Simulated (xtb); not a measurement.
Frequency calculation of CH6BFSn (part 2 of 2)

The same run, continued: CH6BFSn; GFN2-xTB (xtb 6.7.1 later snapshot). The geometry was optimised with GFN2-xTB.

Geometry of the input (Å):
```
C  0.0940  1.3419  -1.0119
B  0.7461  0.0630  -0.3846
F  1.9736  -0.2517  -0.7195
Sn -0.3560  -1.2414  1.0608
H  -0.8049  1.0830  -1.5698
H  -0.2320  2.0341  -0.2370
H  0.7660  1.8733  -1.6813
H  0.4565  -2.5620  1.6485
H  -0.8759  -0.4586  2.4293
H  -1.7674  -1.8817  0.4655
```

**Output, continued**
```
 ---------------------------------------------------------------------------
     1   6      3.981 --     2      1.083     7      0.980     6      0.960
                             5      0.958
     2   5      3.238 --     3      1.186     1      1.083     4      0.640
     3   9      1.229 --     2      1.186
     4  50      3.006 --     9      0.809    10      0.809     8      0.802
                             2      0.640
     5   1      0.997 --     1      0.958
     6   1      0.997 --     1      0.960
     7   1      0.995 --     1      0.980
     8   1      0.997 --     4      0.802
     9   1      1.000 --     4      0.809
    10   1      1.000 --     4      0.809
 ---------------------------------------------------------------------------

Topologies differ in total number of bonds
Writing topology from bond orders to xtbtopo.mol

molecular dipole:
                 x           y           z       tot (Debye)
Molecule has no symmetry elements
It seems to be the C1 point group
 q only:       -0.347       0.407      -0.138
   full:        0.044       0.838      -0.629       2.665
molecular quadrupole (traceless):
                xx          xy          yy          xz          yz          zz
 q only:       -2.085       0.227       1.194       1.712       0.477       0.891
  q+dip:       -1.039      -1.600       0.766       3.548       3.185       0.272
   full:       -1.881      -0.604       0.952       3.345       2.800       0.929

           -------------------------------------------------
          |               Frequency Printout                |
           -------------------------------------------------
 projected vibrational frequencies (cm⁻¹)
eigval :       -0.00    -0.00     0.00     0.00     0.00     0.00
eigval :      -29.76    27.91   168.95   237.60   243.15   371.78
eigval :      411.77   448.51   728.25   759.91   771.38   808.95
eigval :      856.96  1024.30  1285.61  1379.04  1462.17  1468.92
eigval :     1661.16  1827.36  1837.47  3000.99  3021.19  3037.93
 reduced masses (amu)
    1:      6.08    2:     12.05    3:     14.59    4:     18.59    5:      7.46    6:      3.11
    7:      1.02    8:      1.13    9:      2.65   10:      8.46   11:      1.48   12:      1.25
   13:      1.66   14:      3.64   15:      1.04   16:      1.03   17:      1.02   18:      1.46
   19:      1.73   20:      3.37   21:      8.66   22:      1.20   23:      1.06   24:      1.08
   25:      1.02   26:      1.02   27:      1.02   28:      1.09   29:      1.06   30:      1.06
 IR intensities (km·mol⁻¹)
    1:      0.59    2:      0.08    3:      0.07    4:      0.05    5:      0.30    6:      1.75
    7:      1.38    8:      0.35    9:      3.55   10:     10.33   11:     33.98   12:     67.20
   13:     25.24   14:     25.56   15:    577.56   16:     57.87   17:     92.34   18:     89.34
   19:      0.52   20:    163.15   21:    310.41   22:     54.24   23:      9.49   24:      0.48
   25:    431.39   26:    633.71   27:    693.41   28:     13.43   29:     15.46   30:     23.95
 Raman intensities (Ä⁴*amu⁻¹)
    1:      0.00    2:      0.00    3:      0.00    4:      0.00    5:      0.00    6:      0.00
    7:      0.00    8:      0.00    9:      0.00   10:      0.00   11:      0.00   12:      0.00
   13:      0.00   14:      0.00   15:      0.00   16:      0.00   17:      0.00   18:      0.00
   19:      0.00   20:      0.00   21:      0.00   22:      0.00   23:      0.00   24:      0.00
   25:      0.00   26:      0.00   27:      0.00   28:      0.00   29:      0.00   30:      0.00
 output can be read by thermo (or use thermo option).
 writing <g98.out> molden fake output.
 recommended (thermochemical) frequency scaling factor: 1.0
           -------------------------------------------------
          |             Thermodynamic Functions             |
           -------------------------------------------------

c1  symmetry found (for desy threshold:  0.10E-03) used in thermo

          ...................................................
          :                      SETUP                      :
          :.................................................:
          :  # frequencies                          23      :
          :  # imaginary freq.                       1      :
          :  linear?                             false      :
          :  only rotor calc.                    false      :
          :  symmetry                               c1      :
          :  rotational number                       1      :
          :  scaling factor                  1.0000000      :
          :  rotor cutoff                   50.0000000 cm⁻¹ :
          :  imag. cutoff                  -20.0000000 cm⁻¹ :
          :.................................................:

    mode    ω/cm⁻¹     T·S(HO)/kcal·mol⁻¹    T·S(FR)/kcal·mol⁻¹   T·S(vib)
   ------------------------------------------------------------------------
       1     27.91    -1.78085 (  8.84%)    -1.22851 ( 91.16%)    -1.27736
       2    168.95    -0.72960 ( 99.24%)    -0.69571 (  0.76%)    -0.72934
       3    237.60    -0.54287 ( 99.80%)    -0.59474 (  0.20%)    -0.54297
       4    243.15    -0.53061 ( 99.82%)    -0.58790 (  0.18%)    -0.53071
   ------------------------------------------------------------------------

   temp. (K)  partition function   enthalpy   heat capacity  entropy
                                   cal/mol     cal/K/mol   cal/K/mol   J/K/mol
 298.15  VIB   54.0                 2436.697     15.117     14.412
         ROT  0.181E+06              888.727      2.981     27.041
         INT  0.979E+07             3325.425     18.097     41.453
         TR   0.658E+26             1481.212      4.968     41.239
         TOT                        4806.6372    23.0655    82.6921   345.9838

       T/K    H(0)-H(T)+PV         H(T)/Eh          T*S/Eh         G(T)/Eh
   ------------------------------------------------------------------------
    298.15    0.765986E-02    0.688087E-01    0.392897E-01    0.295190E-01
   ------------------------------------------------------------------------

         :::::::::::::::::::::::::::::::::::::::::::::::::::::
         ::                  THERMODYNAMIC                  ::
         :::::::::::::::::::::::::::::::::::::::::::::::::::::
         :: total free energy         -13.246071692863 Eh   ::
         ::.................................................::
         :: total energy              -13.275590695556 Eh   ::
         :: zero point energy           0.061148832851 Eh   ::
         :: G(RRHO) w/o ZPVE           -0.031629830158 Eh   ::
         :: G(RRHO) contrib.            0.029519002694 Eh   ::
         :::::::::::::::::::::::::::::::::::::::::::::::::::::
imag cut-off (cm-1) :    5.00
 found            1  significant imaginary frequency
 writing imag mode distorted coords to xtbhess.xyz
 for further optimization.

           -------------------------------------------------
          | TOTAL ENERGY              -13.275590695556 Eh   |
          | TOTAL ENTHALPY            -13.206781998736 Eh   |
          | TOTAL FREE ENERGY         -13.246071692863 Eh   |
          | GRADIENT NORM               0.000009303344 Eh/α |
          | HOMO-LUMO GAP               3.678908839097 eV   |
           -------------------------------------------------

------------------------------------------------------------------------
------------------------------------------------------------------------
 total:
 *  cpu-time:     0 d,  0 h,  0 min,  0.197 sec
 * ratio c/w:     1.000 speedup
 SCF:
 *  cpu-time:     0 d,  0 h,  0 min,  0.004 sec
 * ratio c/w:     1.000 speedup
 analytical hessian:
 *  cpu-time:     0 d,  0 h,  0 min,  0.184 sec
 * ratio c/w:     1.000 speedup
```

**File vibspectrum**
```
$vibrational spectrum
#  mode     symmetry     wave number   IR intensity    selection rules
#                         cm**(-1)      (km*mol⁻¹)        IR
     1                      -0.00         0.00000          -
     2                      -0.00         0.00000          -
     3                       0.00         0.00000          -
     4                       0.00         0.00000          -
     5                       0.00         0.00000          -
     6                       0.00         0.00000          -
     7        a            -29.76         1.38442         YES
     8        a             27.91         0.35418         YES
     9        a            168.95         3.54810         YES
    10        a            237.60        10.33453         YES
    11        a            243.15        33.98400         YES
    12        a            371.78        67.20428         YES
    13        a            411.77        25.23831         YES
    14        a            448.51        25.56411         YES
    15        a            728.25       577.56209         YES
    16        a            759.91        57.86659         YES
    17        a            771.38        92.34208         YES
    18        a            808.95        89.34497         YES
    19        a            856.96         0.51957         YES
    20        a           1024.30       163.15008         YES
    21        a           1285.61       310.40914         YES
    22        a           1379.04        54.23666         YES
    23        a           1462.17         9.48716         YES
    24        a           1468.92         0.48446         YES
    25        a           1661.16       431.38945         YES
    26        a           1827.36       633.70935         YES
    27        a           1837.47       693.41164         YES
    28        a           3000.99        13.43449         YES
    29        a           3021.19        15.45947         YES
    30        a           3037.93        23.94763         YES
$end
```

**Standard error**
```
normal termination of xtb
```

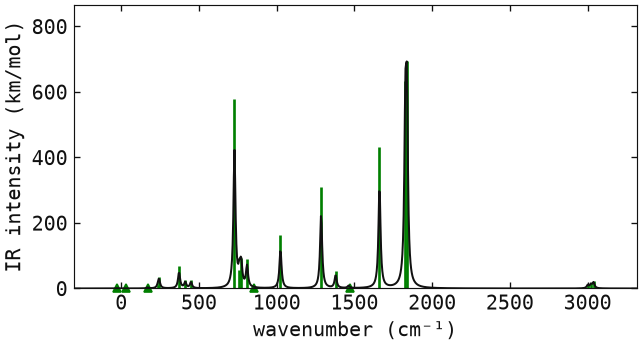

**Figure 1.** Harmonic infrared spectrum, unscaled: sticks (degenerate modes added up, dark ones marked on the axis) with a Lorentzian envelope of 16 cm⁻¹ full width, scaled to the tallest stick; imaginary modes are drawn at negative wavenumbers. 24 modes from 30i to 3038 cm⁻¹, 1 imaginary beyond 8i (30i cm⁻¹): not a clean minimum; so soft a mode can be a shallow saddle, an incomplete relaxation or noise of the force constants. The strongest line is at 1837 cm⁻¹ (693 km/mol).

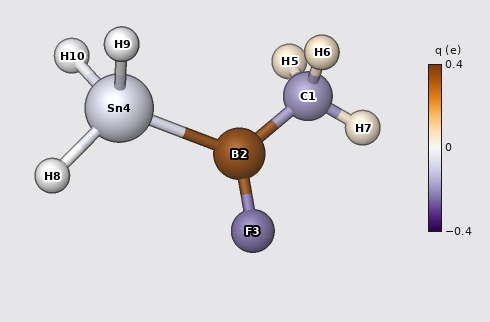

**Figure 2.** Mulliken charges, as the colour of each atom (ball-and-stick view, seen at a tilt; atoms are numbered from 1 in the order of the input). By element: C −0.20, B +0.38, F −0.24, Sn −0.07 and H −0.01 to +0.06 e.

**Summary**

```json
{"quantity": "outcome", "value": "converged"}
{"quantity": "electrons treated", "value": "24"}
{"quantity": "total energy", "value": "−13.275591 hartree"}
{"quantity": "dispersion energy", "value": "−0.004469 hartree"}
{"quantity": "basis functions", "value": "28"}
{"quantity": "HOMO", "value": "−11.01 eV"}
{"quantity": "LUMO", "value": "−7.33 eV"}
{"quantity": "zero-point energy", "value": "0.061149 hartree"}
{"quantity": "dipole moment", "value": "2.67 D"}
{"quantity": "wavenumbers, lowest and highest", "value": "30i and 3038 cm⁻¹"}
{"quantity": "hardware", "value": "1 thread of Arm Neoverse V1, 24 GiB of memory available, shared host"}
{"quantity": "peak memory", "value": "0.073 GiB"}
```

**Notes**

Settings noted for this run: method = gfn2-xtb; task = frequencies; x = {"symmetry_threshold": 0.0001}; geo = {"prev": "A"}.
